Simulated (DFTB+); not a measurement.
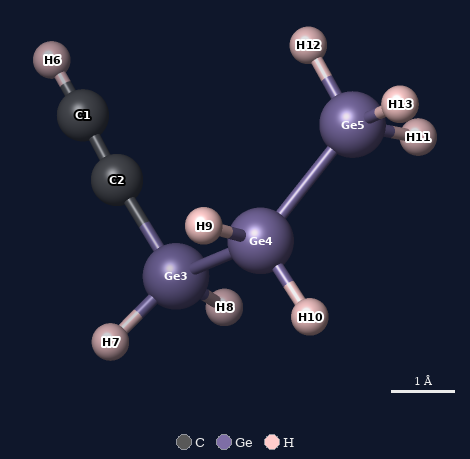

**Figure 1.** The structure as given in the input (ball-and-stick view, seen at a tilt; atoms are numbered from 1 in the order of the input). Sticks mark near contacts. Bond lengths as drawn: C–C 1.20 Å, C–Ge 1.90 Å, C–H 1.05 Å, Ge–Ge 2.38 to 2.39 Å and Ge–H 1.50 to 1.51 Å.

# Energy and gradient calculation, with input and output: C2H8Ge3

System: C2H8Ge3, SMILES C#[C][GeH2][GeH2][GeH3].
Method: GFN2-xTB, R-SCC, dispersion built in (DFTB+ 25.1).

The geometry comes from this level: GFN2-xTB.

What the program printed:
```
|  DFTB+ development version (commit: a23bfb2)

Reading input file 'dftb_in.hsd'
Parser version: 14

--------------------------------------------------------------------------------

Processed input in HSD format written to 'dftb_pin.hsd'

Starting initialization...
--------------------------------------------------------------------------------
OpenMP threads:              1
Chosen random seed:          288183088
Current stacksize:           unlimited
Mode:                        Static calculation
Self consistent charges:     Yes
SCC-tolerance:                 0.100000E-04
Max. scc iterations:                    100
Shell resolved Hubbard:      Yes
Spin polarisation:           No
Nr. of up electrons:            14.000000
Nr. of down electrons:          14.000000
Periodic boundaries:         No
Electronic solver:           Relatively robust
Mixer:                       Broyden mixer
Mixing parameter:                  0.200000
Nr. of chrg. vec. in memory:            100
Max. SCC-cycles:                        100
tblite library version:      0.3.0
-> parametrization:          GFN2-xTB
-> repulsion:                Yes
-> dispersion:               Yes
-> halogen bonding:          No
-> electrostatics:           Yes
   -> isotropic:             Yes
   -> anisotropic:           Yes
   -> third-order:           Yes
Electronic temperature:              0.316682E-04 H      0.861734E-03 eV
Initial charges:             Set automatically (system chrg:   0.000E+00)
Included shells:             C:  s, p
                            Ge:  s, p, d
                             H:  s
Extra options:
                             Mulliken analysis
                             Force calculation
Force type                   original

--------------------------------------------------------------------------------

***  Geometry step: 0

 iSCC Total electronic   Diff electronic      SCC error
    1   -0.14246155E+02    0.00000000E+00    0.11426651E+01
    2   -0.14251324E+02   -0.14246155E+02    0.90024474E+00
    3   -0.14243744E+02   -0.51698528E-02    0.52831513E+00
    4   -0.14241290E+02    0.75807519E-02    0.30527337E+00
    5   -0.14239816E+02    0.24541089E-02    0.52113777E-01
    6   -0.14239979E+02    0.14734212E-02    0.24748465E-01
    7   -0.14240071E+02   -0.16272160E-03    0.94444434E-02
    8   -0.14240274E+02   -0.92270723E-04    0.25061500E-02
    9   -0.14240295E+02   -0.20331138E-03    0.17559475E-02
   10   -0.14240297E+02   -0.20962978E-04    0.10504435E-02
   11   -0.14240302E+02   -0.15172888E-05    0.53547948E-03
   12   -0.14240301E+02   -0.53896245E-05    0.13463718E-03
   13   -0.14240301E+02    0.16909711E-05    0.62114478E-04
   14   -0.14240300E+02   -0.49166704E-07    0.94899098E-05

Total Energy:                      -14.0584331451 H         -382.5494 eV
Extrapolated to 0K:                -14.0584331451 H         -382.5494 eV
Total Mermin free energy:          -14.0584331451 H         -382.5494 eV
Force related energy:              -14.0584331451 H         -382.5494 eV

--------------------------------------------------------------------------------
--------------------------------------------------------------------------------
SCC                                    +       0.02 ( 74.0%)       0.03 ( 82.9%)
--------------------------------------------------------------------------------
Missing                                +       0.01 ( 26.0%)       0.01 ( 17.1%)
Total                                  =       0.03 (100.0%)       0.04 (100.0%)
--------------------------------------------------------------------------------
```

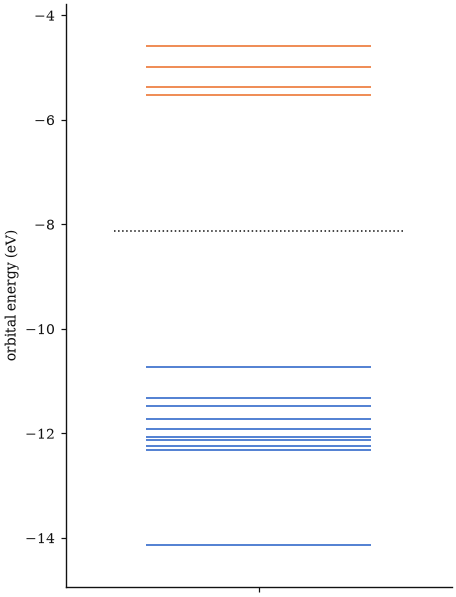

**Figure 2.** Orbital energies near the frontier; the dotted line parts filled from empty levels, and levels within 0.02 eV of each other stand side by side. Highest filled −10.73 eV, lowest empty −5.53 eV, 5.20 eV apart.

The run was set up as follows.

The input (dftb_in.hsd):
```
Geometry = GenFormat {
  <<< "mol.gen"
}

Hamiltonian = xTB {
  Method = "GFN2-xTB"
  Filling = MethfesselPaxton {
    Temperature [Kelvin] = 10
    Order = 2
  }
}

Analysis {
  PrintForces = Yes
}

Options {
  WriteResultsTag = Yes
}

InputVersion = 25.1
```

File mol.gen:
```
13 C
C Ge H
   1  1     -2.415330      0.413530      1.970780
   2  1     -1.216790      0.312440      1.926900
   3  2      0.661910      0.182740      1.679020
   4  2      1.193290      0.520230     -0.629280
   5  2      0.029570     -0.825010     -2.210030
   6  3     -3.462320      0.498880      2.049210
   7  3      1.278010      1.197660      2.608360
   8  3      1.054670     -1.170450      2.221080
   9  3      0.973490      1.979850     -0.965330
  10  3      2.685820      0.373080     -0.836810
  11  3      0.302470     -2.293060     -2.064600
  12  3     -1.460520     -0.691460     -2.116070
  13  3      0.375730     -0.498440     -3.633230
```

Command:
```bash
dftb+ > dftb.out
```

Key numbers:

- outcome: converged
- Mermin free energy: −14.058433 hartree
- basis functions: 43
- largest force: 0.031 eV/Å
- HOMO: −10.73 eV
- LUMO: −5.53 eV
- dipole moment: 0.14 D
- hardware: 1 thread of AMD EPYC (Zen 3), 32 GiB of memory available, shared host
- peak memory: 0.071 GiB

Remarks:

Settings chosen away from the usual ones: electronic_temperature.

Timing: the DFTB+ run behind this (13 atoms in its input) needed 0.08 s (wall time) on one thread of AMD EPYC 7R43 (Zen 3). The machine was shared with other jobs, which can slow a run.
